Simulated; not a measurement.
**The 1T-PtSSe bilayer (AA) under a gate**

How does the 1T-PtSSe bilayer (AA) take up charge from its gate?

Main program and level: unnamed code; plane-wave DFT, PBE-D3(BJ), built-in PAW, in the first sound run; inputs show where later runs differ.

**1. Set-up**

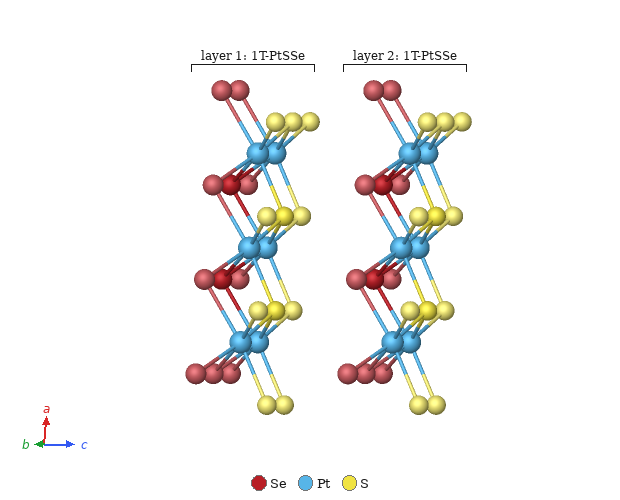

The cell as given, from the side, with the c axis across the page (selenium red, platinum blue, sulfur yellow). 2×1×1 cells are drawn. Some periodic images of atoms are drawn too.

The cell holds 6 atoms: 2 Se, 2 Pt and 2 S. Its edges and angles: a = 3.660 Å, b = 3.660 Å, c = 45.595 Å, α = 90.0°, β = 90.0°, γ = 120.0°. Regions: layer 1: 1T-PtSSe, 3 atoms (1 Se, 1 Pt and 1 S); layer 2: 1T-PtSSe, 3 atoms (1 Se, 1 Pt and 1 S). Vacuum lies along c.

**2. Relaxation**

The starting cell is a guess, so the in-plane lattice and the atoms are relaxed first, with the slab cut off from its images along the normal.

File input.yaml:

```yaml
crystal:
  lattice:
    - [3.66, 0.0, 0.0]
    - [-1.83, 3.1696529779, 0.0]
    - [0.0, 0.0, 45.5948152947]
  atoms:
    - { symbol: Se, position: [0.6666666667, 0.3333333333, 0.4200038947] }
    - { symbol: Pt, position: [0.0, 0.0, 0.4469363529] }
    - { symbol: S, position: [0.3333333333, 0.6666666667, 0.4665532147] }
    - { symbol: Se, position: [0.6666666667, 0.3333333333, 0.5334467853] }
    - { symbol: Pt, position: [0.0, 0.0, 0.5603792435] }
    - { symbol: S, position: [0.3333333333, 0.6666666667, 0.5799961053] }
  periodic: [true, true, false]
kpoints:
  mp_grid: { grid: [12, 12, 1] }
hamiltonian:
  xc: pbe
  dispersion: d3bj
scf:
  occupations: { method: fermi_dirac, width: 0.05 }
  convergence: { dr2_threshold: 1.0e-09 }
relax:
  f_tol: 0.004
  max_steps: 90
  cell: {}
output:
  write_potential: true
  write_density: true
  volumetric_format: npy
```

Run with:

```bash
$ dft run input.yaml --threads 4 --pin off --max-ram 16384MiB --backend cpu --events-out ev --progress --plain --runs-dir out
```

Numbers of over 12 decimals in the logs are rounded to 6 here.

What it wrote:

```text
Warning: relax.cell: scf.convergence.dr2_threshold = 1e-9 eV is looser than the 2.00594672303e-10 eV advised for a relaxation that steers and ends on the stress (1e-10 eV for each atom of the cell: 6, times the square of relax.cell.stress_2d_tol = 0.05 N/m over 17.3 Å (the atoms' height at the walk's start and 5 Å past either face), 2.891e-2 GPa, over a crystal's default 0.05). What an SCF threshold leaves in a stress goes as its square root, and in the free energy as the threshold itself, and one threshold admits the most on a small cell: [figures from the program's tests cut] Set scf.convergence.dr2_threshold to 2.00594672303e-10 eV or tighter. [rest of the remark cut]
Engine: dft, aarch64-unknown-linux-gnu
Pseudopotentials: kind: paw
Pseudopotential: Se, paw, valence charge 16, recommended cutoff 420 eV (normal), Se.paw
Pseudopotential: Pt, paw, valence charge 18, recommended cutoff 420 eV (normal), Pt.paw
Pseudopotential: S, paw, valence charge 6, recommended cutoff 420 eV (normal), S.paw
Functional definition: PBE
  parameter kappa = 0.804
  parameter beta = 0.066725
  exchange = pbe_x(kappa = kappa, mu = beta*pi^2/3)
  correlation = pbe_c(beta = beta)
Crystal: 6 atoms, lattice volume = 528.942 Å³
Basis set: ecut = 420 eV, 10257 PW (Γ), exchange–correlation on 50×50×640 points (8 copies of the dense FFT grid, shifted against one another)
Bands: 48, of which v1, the nominal top of the filled ones, is band 40 counted from 1 (39 counted from 0)
Symmetry: 6 space group operations
Space group: P3m1 (ITA 156), of the structure as read, at distance tolerance 8.1e-5 Å
k-points: 19 of 144 (time reversal used)
Non-local potential: Se, projectors of the file, l = 0: 2, l = 1: 2, l = 2: 3, l = 3: 1
Non-local potential: Pt, projectors of the file, l = 0: 3, l = 1: 2, l = 2: 2, l = 3: 1
Non-local potential: S, projectors of the file, l = 0: 2, l = 1: 2, l = 2: 2
PAW form: soft (Blöchl's): semilocal exchange-correlation on the pseudo side does not see the compensation charge
PAW one-centre angular grid: Se, 590 points (default); XC on 64 Gauss nodes
PAW one-centre angular grid: Pt, 590 points (default); XC on 64 Gauss nodes
PAW one-centre angular grid: S, 110 points (default); XC on 64 Gauss nodes
Initial density: superposition of atomic densities (neutral atoms: chi_scale 0, normalization atom), corrected by the library's trained network
Initial wavefunctions: pseudopotential atomic-orbital guess
Functional: x = pbe(κ = 0.804, μ = 0.219515), c = pbe(β = 0.066725)
SCF iter   1: F=—  HF=-37791.367438 eV  |F-HF|=—  |Δ(HF+E_count)|=         —  Δρ=2.41e-3  dr2=1.57e-1  ethr=1.77e-3  ⟨swp⟩=17.5  Hψ=6357  notcnv=0
preconditioner: auto → Resta (q_TF=auto, 1.991 Å⁻¹)  ε∞=2.2  [insulator: Δε(μ)=0.817 eV  Ē_g=9.759 eV  σ=0.050 eV  W_gap=1.00  n_scr=46 (ndim 8)  ℏωp=10.7 eV  f_vac=0.763  D(μ)=0.00/eV (n_scr^D=0)  ε∞_Penn≈2.2  vacuum switching on, ρ_ref=6.9e-3 e/Å³]
SCF iter   2: F=—  HF=-37791.387200 eV  |F-HF|=—  |Δ(HF+E_count)|=   1.98e-2  Δρ=2.70e-3  dr2=7.36e-1  ethr=1.96e-4  ⟨swp⟩=5.3  Hψ=2216  notcnv=0  defer=32  recentre
preconditioner: auto → LDOS  [insulator: Δε(μ)=0.152 eV  Ē_g=9.623 eV  σ=0.050 eV  W_gap=0.60  n_scr=46 (ndim 8)  ℏωp=10.7 eV  f_vac=0.763  D(μ)=0.73/eV (n_scr^D=6)  ε∞_Penn≈2.2  β→1.0]
SCF iter   3: F=—  HF=-37791.357456 eV  |F-HF|=—  |Δ(HF+E_count)|=   2.97e-2  Δρ=1.59e-3  dr2=7.00e-2  ethr=1.96e-4  ⟨swp⟩=5.0  Hψ=1808  notcnv=0  defer=32
SCF iter   4: F=—  HF=-37791.351149 eV  |F-HF|=—  |Δ(HF+E_count)|=   6.31e-3  Δρ=6.09e-4  dr2=1.36e-2  ethr=8.75e-5  ⟨swp⟩=3.0  Hψ=1437  notcnv=0  defer=33
SCF iter   5: F=—  HF=-37791.350021 eV  |F-HF|=—  |Δ(HF+E_count)|=   1.13e-3  Δρ=2.79e-4  dr2=1.25e-3  ethr=1.70e-5  ⟨swp⟩=2.8  Hψ=1471  notcnv=0  defer=33
SCF iter   6: F=—  HF=-37791.350082 eV  |F-HF|=—  |Δ(HF+E_count)|=   6.11e-5  Δρ=1.21e-4  dr2=1.74e-4  ethr=1.56e-6  ⟨swp⟩=3.1  Hψ=1648  notcnv=0  defer=33
SCF iter   7: F=—  HF=-37791.350085 eV  |F-HF|=—  |Δ(HF+E_count)|=   2.90e-6  Δρ=4.40e-5  dr2=2.29e-5  ethr=2.17e-7  ⟨swp⟩=3.0  Hψ=1715  notcnv=0  defer=33
SCF iter   8: F=—  HF=-37791.350026 eV  |F-HF|=—  |Δ(HF+E_count)|=   5.92e-5  Δρ=1.74e-5  dr2=2.04e-6  ethr=2.86e-8  ⟨swp⟩=3.0  Hψ=1610  notcnv=0  defer=33
SCF iter   9: F=—  HF=-37791.350175 eV  |F-HF|=—  |Δ(HF+E_count)|=   1.49e-4  Δρ=5.08e-6  dr2=3.80e-7  ethr=2.55e-9  ⟨swp⟩=3.1  Hψ=1814  notcnv=0  defer=33
SCF iter  10: F=—  HF=-37791.350175 eV  |F-HF|=—  |Δ(HF+E_count)|=   1.48e-8  Δρ=2.15e-6  dr2=4.16e-8  ethr=4.75e-10  ⟨swp⟩=3.1  Hψ=1629  notcnv=0  defer=33
SCF iter  11: F=—  HF=-37791.350175 eV  |F-HF|=—  |Δ(HF+E_count)|=   7.00e-9  Δρ=6.25e-7  dr2=2.94e-9  ethr=5.20e-11  ⟨swp⟩=3.1  Hψ=1819  notcnv=0  defer=33
SCF iter  12: F=-37791.350175 eV  HF=-37791.350175 eV  |F-HF|=1.38e-9  |Δ(HF+E_count)|=   5.50e-9  Δρ=2.01e-7  dr2=5.88e-10  ethr=1.25e-12  ⟨swp⟩=12.2  Hψ=7253  notcnv=0
SCF 1 converged in 12 iterations: F = -37791.350175 eV  dr2 = 5.88e-10
  greatest PAW one-centre occupation: 1.000 electrons in one spin orbital (limit 2), on the Pt atom at site 4 (counted from 0), in its partial waves of l = 0
relax step   1: F+E_penalty+E_count = -37791.35017510 eV  Δ(F+E_penalty+E_count) = +0.000e0 eV  max|allowed force component| = 3.574e0 eV/Å  Δτ_max = 0.0000 Å  P = +15.719 N/m  Ω = 528.942 Å³  fix = [c, alpha, beta]  reactions: c +0.000 N/m  (12 SCF iters, accepted)
Crystal: 6 atoms, lattice volume = 533.542 Å³
Basis set: ecut = 420 eV, 10425 PW (Γ), exchange–correlation on 50×50×640 points (8 copies of the dense FFT grid, shifted against one another)
Initial density: handed on by an earlier stage of this run
Initial wavefunctions: those handed on with the density
iter 1 solved again at ethr=2.48e-4 eV; its pass at ethr=3.10e-3 eV (dr2=1.98e-1 eV) is discarded
SCF iter   1: F=—  HF=-37792.566880 eV  |F-HF|=—  |Δ(HF+E_count)|=         —  Δρ=7.69e-3  dr2=2.02e-1  ethr=2.48e-4  ⟨swp⟩=3.3  Hψ=5945  notcnv=0
preconditioner: auto → Resta (q_TF=auto, 1.989 Å⁻¹)  ε∞=2.4  [insulator: Δε(μ)=0.512 eV  Ē_g=9.123 eV  σ=0.050 eV  W_gap=0.99  n_scr=46 (ndim 8)  ℏωp=10.7 eV  f_vac=0.756  D(μ)=0.02/eV (n_scr^D=0)  ε∞_Penn≈2.4  vacuum switching on, ρ_ref=6.0e-3 e/Å³]
SCF iter   2: F=—  HF=-37792.565346 eV  |F-HF|=—  |Δ(HF+E_count)|=   1.53e-3  Δρ=4.57e-3  dr2=4.28e-1  ethr=2.48e-4  ⟨swp⟩=4.6  Hψ=2126  notcnv=0  defer=18
SCF iter   3: F=—  HF=-37792.549117 eV  |F-HF|=—  |Δ(HF+E_count)|=   1.62e-2  Δρ=3.41e-3  dr2=2.43e-1  ethr=2.48e-4  ⟨swp⟩=4.3  Hψ=1707  notcnv=0  defer=29
[...]
SCF iter   9: F=—  HF=-37792.616723 eV  |F-HF|=—  |Δ(HF+E_count)|=   8.15e-6  Δρ=4.11e-5  dr2=2.17e-5  ethr=9.57e-8  ⟨swp⟩=2.4  Hψ=1194  notcnv=0  defer=30
SCF iter  10: F=—  HF=-37792.616720 eV  |F-HF|=—  |Δ(HF+E_count)|=   2.46e-6  Δρ=8.71e-6  dr2=5.42e-7  ethr=2.71e-8  ⟨swp⟩=2.8  Hψ=1444  notcnv=0  defer=30
SCF iter  11: F=—  HF=-37792.616847 eV  |F-HF|=—  |Δ(HF+E_count)|=   1.27e-4  Δρ=3.37e-6  dr2=9.81e-8  ethr=6.78e-10  ⟨swp⟩=3.4  Hψ=2045  notcnv=0  defer=30
SCF iter  12: F=—  HF=-37792.616847 eV  |F-HF|=—  |Δ(HF+E_count)|=   3.35e-8  Δρ=2.00e-6  dr2=9.53e-8  ethr=1.23e-10  ⟨swp⟩=3.7  Hψ=1948  notcnv=0  defer=31
SCF iter  13: F=—  HF=-37792.616847 eV  |F-HF|=—  |Δ(HF+E_count)|=   1.25e-8  Δρ=1.21e-6  dr2=3.36e-8  ethr=1.19e-10  ⟨swp⟩=2.5  Hψ=1121  notcnv=0  defer=31
SCF iter  14: F=—  HF=-37792.616847 eV  |F-HF|=—  |Δ(HF+E_count)|=   3.27e-9  Δρ=5.10e-7  dr2=4.54e-9  ethr=4.20e-11  ⟨swp⟩=1.9  Hψ=1167  notcnv=0  defer=31
SCF iter  15: F=-37792.616847 eV  HF=-37792.616847 eV  |F-HF|=7.28e-12  |Δ(HF+E_count)|=   1.35e-9  Δρ=2.38e-7  dr2=8.16e-10  ethr=1.25e-12  ⟨swp⟩=9.6  Hψ=6907  notcnv=0
SCF 3 converged in 15 iterations: F = -37792.616847 eV  dr2 = 8.16e-10
relax step   3: F+E_penalty+E_count = -37792.61684678 eV  Δ(F+E_penalty+E_count) = -8.173e-2 eV  max|allowed force component| = 2.100e-1 eV/Å  Δτ_max = 0.1914 Å  P = +0.326 N/m  Ω = 521.186 Å³  energy of the carried Pulay correction = +4.068e-4 eV  fix = [c, alpha, beta]  reactions: c +0.000 N/m  (15 SCF iters, accepted)
[...]
relax step   4: F+E_penalty+E_count = -37792.62056622 eV  Δ(F+E_penalty+E_count) = -3.719e-3 eV  max|allowed force component| = 8.210e-2 eV/Å  Δτ_max = 0.0215 Å  P = +0.074 N/m  Ω = 524.181 Å³  energy of the carried Pulay correction = +2.490e-4 eV  fix = [c, alpha, beta]  reactions: c +0.000 N/m  (10 SCF iters, accepted)
[...]
relax step   5: F+E_penalty+E_count = -37792.62089707 eV  Δ(F+E_penalty+E_count) = -3.308e-4 eV  max|allowed force component| = 3.201e-3 eV/Å  Δτ_max = 0.0103 Å  P = +0.003 N/m  Ω = 524.979 Å³  energy of the carried Pulay correction = +2.071e-4 eV  fix = [c, alpha, beta]  reactions: c +0.000 N/m  (10 SCF iters, accepted)
[...]
relax step   6: F+E_penalty+E_count = -37792.62091305 eV  Δ(F+E_penalty+E_count) = -1.598e-5 eV  max|allowed force component| = 2.193e-3 eV/Å  Δτ_max = 0.0062 Å  P = +0.013 N/m  Ω = 525.079 Å³  energy of the carried Pulay correction = +2.018e-4 eV  fix = [c, alpha, beta]  reactions: c +0.000 N/m  (9 SCF iters, accepted)
Initial wavefunctions: pseudopotential atomic-orbital guess (no wavefunctions were taken with the density)
iter 1 solved again at ethr=1.00e-7 eV; its pass at ethr=3.10e-3 eV (dr2=8.03e-5 eV) is discarded
SCF iter   1: F=—  HF=-37792.620538 eV  |F-HF|=—  |Δ(HF+E_count)|=         —  Δρ=6.69e-6  dr2=4.04e-8  ethr=1.00e-7  ⟨swp⟩=6.3  Hψ=10431  notcnv=0
preconditioner: auto → LDOS  [insulator: Δε(μ)=0.386 eV  Ē_g=9.137 eV  σ=0.050 eV  W_gap=0.96  n_scr=34 (ndim 8)  ℏωp=10.7 eV  f_vac=0.761  D(μ)=0.08/eV (n_scr^D=2)  ε∞_Penn≈2.4  β→1.0]
SCF iter   2: F=—  HF=-37792.620742 eV  |F-HF|=—  |Δ(HF+E_count)|=   2.04e-4  Δρ=1.63e-6  dr2=1.41e-8  ethr=5.05e-11  ⟨swp⟩=4.7  Hψ=2995  notcnv=0
SCF iter   3: F=—  HF=-37792.620742 eV  |F-HF|=—  |Δ(HF+E_count)|=   3.44e-9  Δρ=6.86e-7  dr2=8.96e-9  ethr=1.76e-11  ⟨swp⟩=3.0  Hψ=1910  notcnv=0
SCF iter   4: F=—  HF=-37792.620742 eV  |F-HF|=—  |Δ(HF+E_count)|=   1.16e-9  Δρ=3.02e-7  dr2=2.00e-9  ethr=1.12e-11  ⟨swp⟩=2.8  Hψ=1448  notcnv=0
SCF iter   5: F=-37792.620742 eV  HF=-37792.620742 eV  |F-HF|=2.62e-10  |Δ(HF+E_count)|=  2.11e-10  Δρ=1.43e-7  dr2=1.57e-10  ethr=1.25e-12  ⟨swp⟩=18.2  Hψ=7340  notcnv=0
SCF 7 converged in 5 iterations: F = -37792.620742 eV  dr2 = 1.57e-10
relax step   7: F+E_penalty+E_count = -37792.62074174 eV  Δ(F+E_penalty+E_count) = +1.713e-4 eV  max|allowed force component| = 2.161e-3 eV/Å  Δτ_max = 0.0000 Å  P = +0.007 N/m  Ω = 525.079 Å³  fix = [c, alpha, beta]  reactions: c +0.000 N/m  stress off target by 7.07e-3 N/m on what of the cell is left free  SCF on the basis re-selected at this cell (its energy is not comparable with the rows above)  (5 SCF iters)
basis re-selected at this cell: Δ(F+E_penalty+E_count) = +1.713e-4 eV, ΔP = -0.006 N/m vs the last step (what re-selecting the basis moved, of the pressure what is left beyond the Pulay correction that the steps carried, after the strain that the cell walked since its last selection, with what the two solves' SCF thresholds leave and, on support functions, any second-order correction that the steps lacked; it is no m [...]
WARN: The output density's exchange-correlation potential varies sharply where the density is thin. Do not read a vacuum level from v_tot or v_xc, or from such a field of the output density. On a cell that repeats whose density bears no net charge and no dipole along the vacuum's axis use v_es (v_loc + v_h of the components); under efield.dipole_correction with no amplitude use v_es + v_field, which holds any externa [...]
SCF converged after 5 iterations
Free energy (F): -37792.620742 eV
Harris-Foulkes:  -37792.620742 eV  (|F-HF|=2.62e-10)
Internal energy: -37792.619616 eV  (E = F + TS)
E sigma→0 (E₀):  -37792.620179 eV
Entropy (-TS):   -0.001125 eV (-0.188 meV/atom)
Fermi energy:    -4.966450 eV
--- Per-component energies (eV) ---
  E_band       = -2667.367940
  E_kinetic    = 1723.932876
  E_local      = -430973.105097  (includes V_loc(G=0)·N_el)
  E_nonlocal   = -735.385269
  E_hartree    = 214222.386445
  E_xc         = -926.156847
  E_vxc        = -976.942434  (∫ρ·V_xc dr)
  E_paw        = -23931.576182  (= ΣΔE_a)
  E_vpaw       = -150.639539  (= ΣTr[D̂ρ^β])
  E_aug_tail   = -0.000778  (compensation charges beyond the density's cutoff)
  E_ewald      = 202829.513107
  E_disp       = -2.227871  (pairwise vdW)
  E_smearing   = -0.001125  (= −TS)
  E_closure    = 0.000000  (closes the sum)
  Σ components = -37792.620742   (vs F -37792.620742, Δ=0.00e0)
--- Forces (eV/Å), atoms counted from 1 ---
  atom   1  Se    -0.00000000     0.00000000    -0.00094174
  atom   2  Pt     0.00000000    -0.00000000     0.00037703
  atom   3  S      0.00000000    -0.00000000    -0.00142015
  atom   4  Se     0.00000000     0.00000000     0.00216135
  atom   5  Pt    -0.00000000     0.00000000     0.00049795
  atom   6  S      0.00000000    -0.00000000    -0.00067112
  max |Σ_I F_I| component: 3.32e-6 eV/Å
--- 2D stress c σ (N/m, compression-positive) ---
        0.007072       0.000000       0.000000
        0.000000       0.007072       0.000000
        0.000000       0.000000       0.000000
  P = ½ c Tr σ = 0.0071 N/m
--- Band table (eV; the first three rows and the last of 19) ---
  k-point 0: bands = [... 36 lower, -6.5226, -6.0359, -6.0359, -5.4026, -3.3573, -3.3573, -2.7025, -2.7025, ... 4 higher]
  k-point 1: bands = [... 36 lower, -6.4994, -6.0119, -5.9614, -5.1769, -3.7639, -3.4857, -3.1437, -2.7940, ... 4 higher]
  k-point 2: bands = [... 36 lower, -6.5294, -6.0287, -5.9228, -5.4190, -4.2066, -3.7533, -3.7160, -2.9732, ... 4 higher]
  k-point 18: bands = [... 36 lower, -7.3308, -7.1859, -6.8543, -6.5172, -4.7909, -4.2587, -3.5556, -3.2202, ... 4 higher]
  the weakly bound empty levels are not read free of the cell's end (no_gap_told)
--- Relaxed structure (6 steps of the walk, 6 accepted, 1 SCFs on fresh bases) ---
  F+E_penalty+E_count = -37792.62074174 eV   max|allowed force component| = 2.161e-3 eV/Å   (the final SCF, on the basis selected at the relaxed cell)
  cell:  # Å, volume = 525.0794 Å³
    - [3.646611, 0.0, 0.0]
    - [-1.823305, 3.158058, 0.0]
    - [0.0, 0.0, 45.5948152947]
  atoms:
    - { symbol: Se, position: [0.666667, 0.333333, 0.419574] }
    - { symbol: Pt, position: [0, 0, 0.449210] }
    - { symbol: S, position: [0.333333, 0.666667, 0.475292] }
    - { symbol: Se, position: [0.666667, 0.333333, 0.526306] }
    - { symbol: Pt, position: [0, 0, 0.555131] }
    - { symbol: S, position: [0.333333, 0.666667, 0.581803] }
```

The job ended after 1.9 min (4 threads of Arm Neoverse V1, shared host; peak memory 1.1 GiB).

Step by step:

| step | energy less that of the first step (eV) | largest force component (eV/Å) | volume (Å³) |
| --- | --- | --- | --- |
| 1 | 0.0000 | 3.5743 | 528.94 |
| 2 | -1.1849 | 0.6950 | 533.54 |
| 3 | -1.2667 | 0.2100 | 521.19 |
| 4 | -1.2704 | 0.0821 | 524.18 |
| 5 | -1.2707 | 0.0032 | 524.98 |
| 6 | -1.2707 | 0.0022 | 525.08 |
| 7* | -1.2706 | 0.0022 | 525.08 |

Relaxation steps marked * repeat the geometry before them on a plane-wave basis chosen anew for their cell, so energy and pressure can jump there.

Forces are held to the 6 operations that the run works with; a distortion that breaks them can't arise in this run.

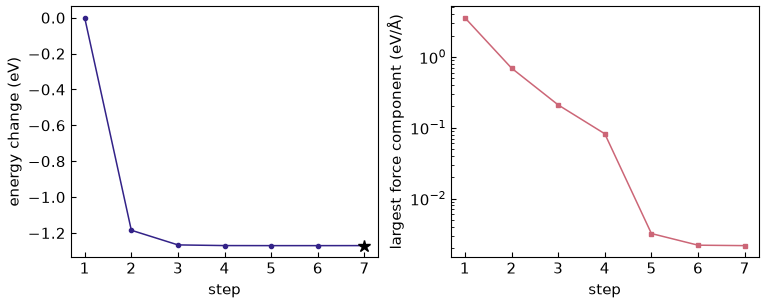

Energy and largest force along the relaxation. Stars mark steps on a basis chosen anew.

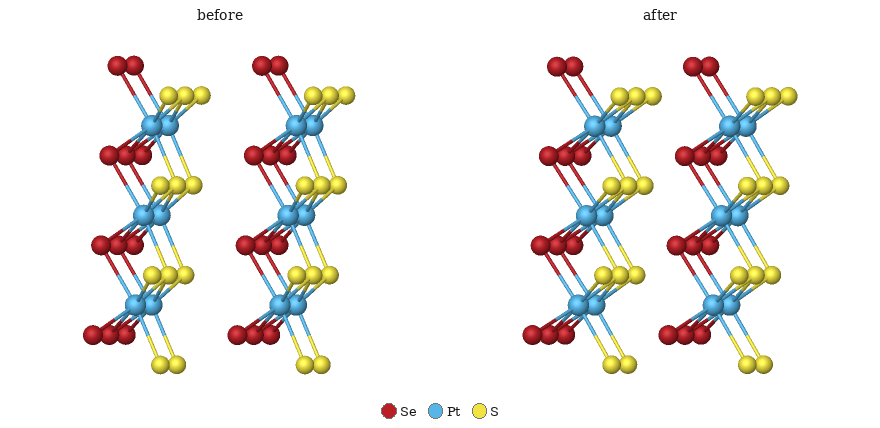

The structure before and after the relaxation, drawn at the same scale.

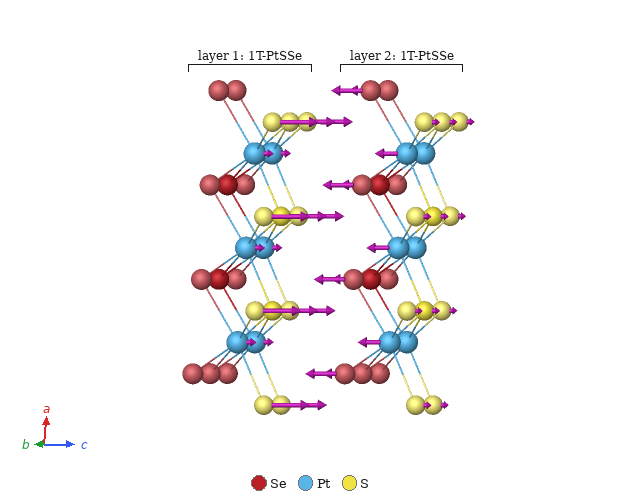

Displacements in the relaxation, exaggerated, measured against the changing cell; the longest in the cell stands for 0.40 Å. 2×1×1 cells are drawn. Some periodic images of atoms are drawn too.

| cell as run | before | after | change |
| --- | --- | --- | --- |
| a (Å) | 3.660 | 3.647 | -0.4 % |
| b (Å) | 3.660 | 3.647 | -0.4 % |

The atoms that moved most (Å, along periodic axes as changes of fractional coordinates times the final cell, across vacuum about the mean position):

```
atom     dx     dy      dz  length
  S3  0.000  0.000   0.398   0.398
 Se4  0.000  0.000  -0.326   0.326
 Pt5  0.000  0.000  -0.239   0.239
 Pt2  0.000  0.000   0.104   0.104
  S6  0.000  0.000   0.082   0.082
 Se1  0.000  0.000  -0.020   0.020
```

Final coordinates:

```xyz
6
Lattice="3.6466 0.0000 0.0000 -1.8233 3.1581 0.0000 0.0000 0.0000 45.5948" Properties=species:S:1:pos:R:3
Se    1.8233    1.0527   19.1304
Pt    0.0000    0.0000   20.4817
S     0.0000    2.1054   21.6708
Se    1.8233    1.0527   23.9968
Pt    0.0000    0.0000   25.3111
S     0.0000    2.1054   26.5272
```

Numbers from this step:

```
energy at zero smearing : -37792.6202 eV
```

The lattice constant a goes from 3.660 to 3.647 Å.

[end of part 1 of 3]

[Logs are printed without paths, hosts, clocks, repeated set-up lines and the standing remarks that a program may print on its own settings, such as how far it seeks lower states.]

[Hosts, paths, dates, database ids (printed as entryN), source tags and the programs' standing remarks are cut or masked in the printed files.]

[Maps of the electrostatic potential energy from the program leave out the sawtooth potential of an applied field or a dipole correction, so their vacuum need not be flat; planar profiles and work functions include it.]
